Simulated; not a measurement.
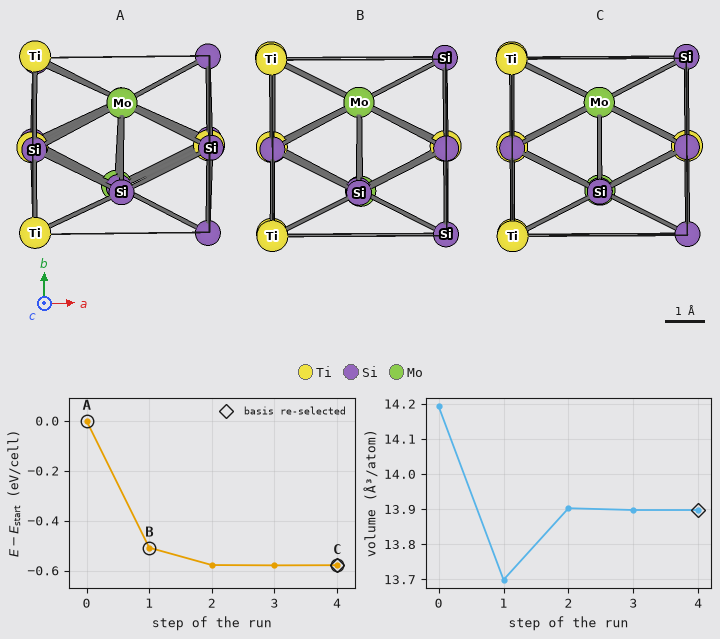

Frames of a relaxation of a crystal of TiSi4Mo (a generated structure, set up in P1) (coarse preliminary run), marked on the history of the run. Style: ball-and-stick. Shown: the cell of the calculation, along the c axis.

The calculation used DFT PBE, scalar-relativistic, plane waves, PAW. Settings: plane-wave cutoff 420 eV; k-point mesh 6 × 6 × 4; occupations gaussian; smearing width 0.2 eV; no spin polarisation; cell and atoms relaxed; force threshold 0.025 eV/Å; at most 60 steps.

Describe the path.

The energy falls by 0.579 eV per cell of the calculation in 3 accepted moves (4 points after the start). Largest force component: 1.3 eV/Å at the start, 0.013 eV/Å at the end. Pressure: −1.79 GPa at the start and −0.01 GPa at the end. The SCF was repeated once at an unchanged geometry on a basis and grid sized afresh for the cell, which shifted the energy by 0.6 meV per cell of the calculation at most. The largest move relative to the cell is that of a Mo atom, 0.16 Å roughly along [1 −1 0]. Largest moves by element: Mo 0.16 Å, Si 0.11 Å, Ti 0.08 Å. The drawn cell changes as follows: a 4.603 → 4.554 Å (−1.1 %), b 4.599 → 4.616 Å (+0.4 %), c 8.045 → 7.934 Å (−1.4 %), α 89.9° → 90.6°, γ 89.3° → 90.0°; the volume changes by −2.1 %. Some distances before and after: Mo–Si 2.906 → 2.650 Å, Mo–Si 2.814 → 2.639 Å, Si–Si 2.857 → 2.711 Å, Si–Ti 2.775 → 2.635 Å. The space group (tolerance 0.01 Å) goes from P1 (No. 1) to Cmmm (No. 65). Cost: 47 s on 4 threads of Intel(R) Xeon(R) 6975P-C (Granite Rapids), on a shared host, peak memory 0.92 GiB. Energy changes below include the shifts from bases selected anew. From step 0 to 1: a Mo atom moves most (0.20 Å), volume −3.5 %, energy −0.508 eV per cell of the calculation. From step 1 to 4: a Si atom moves most (0.05 Å), volume +1.5 %, energy −70.2 meV per cell of the calculation.
